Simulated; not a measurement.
# One crystal, many levels of theory: ZrSe2/ZrSe2 (1T multilayer), part 2 of 2

Wanted: a ladder of band gaps for ZrSe2/ZrSe2 (1T multilayer), cheapest first.

Density functionals, hybrids and G0W0, plane waves, PAW. Known limits of the many-body steps: not at the basis limit; coarse mesh for a sheet; no spin-orbit coupling.

So far. Step 3 (LDA+SOC on the 6×6×1 mesh): The gap by band count is 0.02 eV. The coupling has all but closed it or inverted the bands, so the difference from LDA may be no measure of the shift. Step 4 (HSE06 on the 6×6×1 mesh): The gap stands +0.71 eV against LDA.

In doubt: masses and optical values from hybrid runs of this build are listed as unsure (step 6), which bears on the screening that GW takes from such a start.

## Step 5: G0W0@LDA, 6×6×1 mesh, 588 empty bands, screening to 65 eV, PAW set soft_1 files

G0W0 replaces the xc potential by the self-energy, built once from these orbitals. Only a window of levels is corrected, while the sums run over the empty bands that the input names. This step takes PAW set soft_1 files.

This step: G0W0 on LDA, plane waves, PAW; PAW set soft_1.

Contents of input.yaml:

```yaml
crystal:
  lattice:
    - [3.7126241146, 0.0, 0.0]
    - [-1.8563120573, 3.2152267979, 0.0]
    - [0.0, 0.0, 41.4]
  atoms:
    - { symbol: Zr, position: [0.0, 0.0, 0.4281342289] }
    - { symbol: Se, position: [0.3333333333, 0.6666666667, 0.4661160946] }
    - { symbol: Se, position: [0.6666666667, 0.3333333333, 0.39033827] }
    - { symbol: Zr, position: [0.0, 0.0, 0.5718657711] }
    - { symbol: Se, position: [0.3333333333, 0.6666666667, 0.60966173] }
    - { symbol: Se, position: [0.6666666667, 0.3333333333, 0.5338839054] }
  periodic: [true, true, false]
kpoints:
  mp_grid: { grid: [6, 6, 1] }
hamiltonian:
  xc: lda
  pseudopotentials: { kind: paw, paw: { folder: soft_1 }, xc_functional: pbe }
scf:
  occupations: { method: fixed }
  convergence: { dr2_threshold: 1.0e-10 }
gw:
  n_empty_bands: 588
  ecut_chi: 65.0
  qp_bands: [v2, c2]
  qp_kpoints: band_edges
  screening: { model: contour_deformation }
```

On the command line:

```sh
dft run input.yaml --threads 4 --pin off --max-ram 17510MiB --backend cpu --events-out ev --progress --plain --runs-dir out
```

Numbers of over 12 decimals in the logs are rounded to 6 here.

The log of the run:

```text
[...]
Crystal: 6 atoms, lattice volume = 494.189 Å³
Basis set: ecut = 420 eV, 9715 PW (Γ)
Bands: 53, of which v1, the nominal top of the filled ones, is band 44 counted from 1 (43 counted from 0)
Symmetry: 12 space group operations
[...]
k-points: 7 of 36
[...]
1    46     -4.7242   -10.5348    -4.5737   -15.7972  0.6930    -3.9980    -4.0355  root
[...]
3    43     -6.9231   -17.1149     1.9262   -15.0959  0.6883    -7.0166    -7.0159  root
     3    44     -6.6707   -17.6149     1.9119   -15.6031  0.6982    -6.7710    -6.7706  root
     3    45     -5.4693   -10.2932    -4.0173   -14.9181  0.7016    -4.8378    -4.8617  root
     3    46     -5.3367   -10.5773    -4.0027   -15.2036  0.7002    -4.6861    -4.7131  root
[key lines of the parts left out:]
SCF converged after 12 iterations
Free energy (F): -29695.903028 eV
Fermi energy:    -5.637614 eV
```

Run time: 7.5 min. Hardware: 4 threads of Arm Neoverse V2, shared host; peak memory 4.8 GiB.

This step gave:

```
bands summed                                 : 632
plane waves in the screening matrix          : 625
G0W0 gap on the mesh                         : 0.7689 eV
k of the valence top                         : 0, 0, 0
k of the conduction bottom                   : 0, -0.5, 0
starting gap on the mesh                     : 0.1683 eV
least direct G0W0 gap on the computed points : 1.690 eV
```

The gap on the mesh goes from 0.17 eV to 0.77 eV, a correction of +0.60 eV. Between the two edge states, bare exchange in place of the xc potential would open the gap by 6.01 eV, and correlation takes back 5.41 eV.

## Step 6: G0W0@HSE06, 6×6×1 mesh, 273 empty bands, screening to 39 eV, PAW set soft_1 files

The same correction from a different start measures what one shot leaves open. Bands and cutoff are not those of the step before, so part of the change comes from them.

This step: G0W0 on HSE06, plane waves, PAW; PAW set soft_1.

Edit input.yaml of step 5 so:

```diff
@@ -16,10 +16,9 @@
 hamiltonian:
-  xc: lda
-  pseudopotentials: { kind: paw, paw: { folder: soft_1 }, xc_functional: pbe }
+  xc: hse06
+  pseudopotentials: { kind: paw, paw: { folder: soft_1 } }
 scf:
   occupations: { method: fixed }
-  convergence: { dr2_threshold: 1.0e-10 }
 gw:
-  n_empty_bands: 588
-  ecut_chi: 65.0
+  n_empty_bands: 273
+  ecut_chi: 39
   qp_bands: [v2, c2]
```

The log of the run:

```text
[...]
Crystal: 6 atoms, lattice volume = 494.189 Å³
Basis set: ecut = 420 eV, 9715 PW (Γ)
Bands: 53, of which v1, the nominal top of the filled ones, is band 44 counted from 1 (43 counted from 0)
Symmetry: 12 space group operations
[...]
k-points: 7 of 36
[...]
SCF iter   9: F=-30251.990577 eV  HF=-30251.990582 eV  |F-HF|=4.87e-6  |Δ(HF+E_count)|=   1.67e-6  Δρ=2.37e-5  dr2=4.99e-6  ethr=3.34e-8  ⟨swp⟩=4.3  Hψ=1243  notcnv=0  defer=1
[...]
1    45     -4.2545    -9.9667    -4.0528   -14.5861  0.7502    -3.6777    -3.6879  root
     1    46     -4.2471   -10.0508    -4.0145   -14.6432  0.7513    -3.6587    -3.6692  root
[...]
3    43     -7.3923   -17.2357     2.0732   -15.4004  0.7500    -7.1561    -7.1544  root
     3    44     -7.1515   -17.6574     2.0728   -15.8376  0.7573    -6.9001    -6.8985  root
     3    45     -5.0749    -9.7369    -3.6048   -13.8706  0.7591    -4.5383    -4.5461  root
     3    46     -4.9481    -9.9909    -3.5698   -14.1175  0.7584    -4.3824    -4.3913  root
[key lines of the parts left out:]
Free energy (F): -30263.260631 eV
Fermi energy:    -5.957910 eV
```

The job ended after 12 min (4 threads; peak memory 8.7 GiB; 46 min of CPU time).

This step gave:

* bands summed: 317
* plane waves in the screening matrix: 241
* G0W0 gap on the mesh: 1.101 eV
* k of the valence top: 0, 0, 0
* k of the conduction bottom: 0, -0.5, 0
* starting gap on the mesh: 0.8830 eV
* least direct G0W0 gap on the computed points: 2.070 eV

Against the run with 6×6×1 mesh, 588 empty bands, screening to 65 eV, PAW set soft_1 files on LDA, the gap moves by +0.33 eV, while the start moved by +0.71 eV.

## Step 7: Gap and cost by level

Times are wall times on 4 threads of Arm Neoverse V2, shared host, good to a factor of about two. G0W0 rows are gaps on the mesh, lowered by the amount that the mesh misses the start's edges, a rough step that assumes the same correction there, and left as they are where G0W0 moved an edge. Each GW time includes its own self-consistent start, and the row with a band path holds that path's cost.

| level | mesh | empty bands, cutoff | gap (eV) | least direct gap (eV) | time |
| --- | --- | --- | --- | --- | --- |
| LDA | 6×6×1 | - | 0.17 | 0.95 | 7.1 s |
| LDA+SOC | 6×6×1 | - | 0.02 | 0.80 | 33 s |
| HSE06 | 6×6×1 | - | 0.88 | 1.77 | 2.4 min |
| G0W0@LDA | 6×6×1 | 588, 65 eV | 0.77 | - | 7.5 min |
| G0W0@HSE06 | 6×6×1 | 273, 39 eV | 1.10 | - | 12 min |

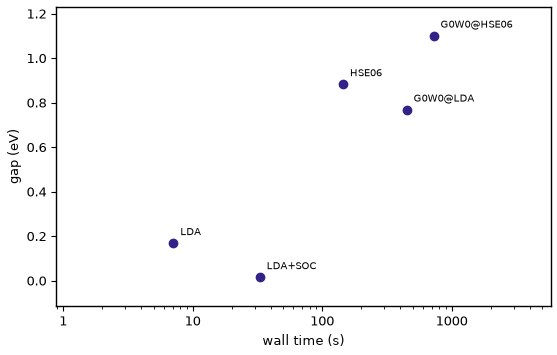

Gap against wall time for each level.

## Step 8: Outcome

```
LDA              : 0.17 eV
LDA+SOC          : 0.02 eV
HSE06            : 0.88 eV
G0W0@LDA         : 0.77 eV (632 bands)
G0W0@HSE06       : 1.10 eV (317 bands)
how G0W0 is read : gap on the mesh, lowered by the amount that the mesh misses the start's edges, a rough step that assumes the same correction there
known limits     : not at the basis limit; coarse mesh for a sheet; no spin-orbit coupling
```

**Reading.** The lowest rung within 0.25 eV of G0W0@LDA is HSE06 (0.88 eV), though that yardstick moves with the start of G0W0. Of the functionals, HSE06 lies nearest G0W0@LDA (+0.11 eV), at 0.32 times its time. The G0W0 values span 0.33 eV over their starting points, which themselves span 0.71 eV; the highest and lowest are at different counts of bands, so the spread is not like for like. Spin-orbit coupling changes the LDA gap by −0.15 eV; only rows marked SOC hold it. The G0W0 rows differ in bands and cutoff, so their differences hold a basis part of either sign. Bands and cutoff are finite, so the gap is not at the basis limit. The miss can reach some tenths of an eV and take either sign; the mesh is an error of its own. Mesh or cutoff lie under what a gap needs, so these runs test behaviour and cost; their gaps are not to be quoted. The mesh in the plane is coarse for a sheet; gap and any exciton binding can still move on denser ones.

[Paths, hosts, dates, memory and timing lines, banners, echoed tables and standing remarks are left out of the program output.]

[Logs are printed without paths, hosts, clocks, repeated set-up lines and the standing remarks that a program may print on its own settings, such as how far it seeks lower states.]

[Runs of the session that timed out or met a known fault of the program may be left out.]

[Cells called generated may have been cut or substituted from an entry of the Crystallography Open Database or the Materials Project.]

[Hosts, paths, dates, database ids (printed as entryN), source tags and the programs' standing remarks are cut or masked in the printed files.]
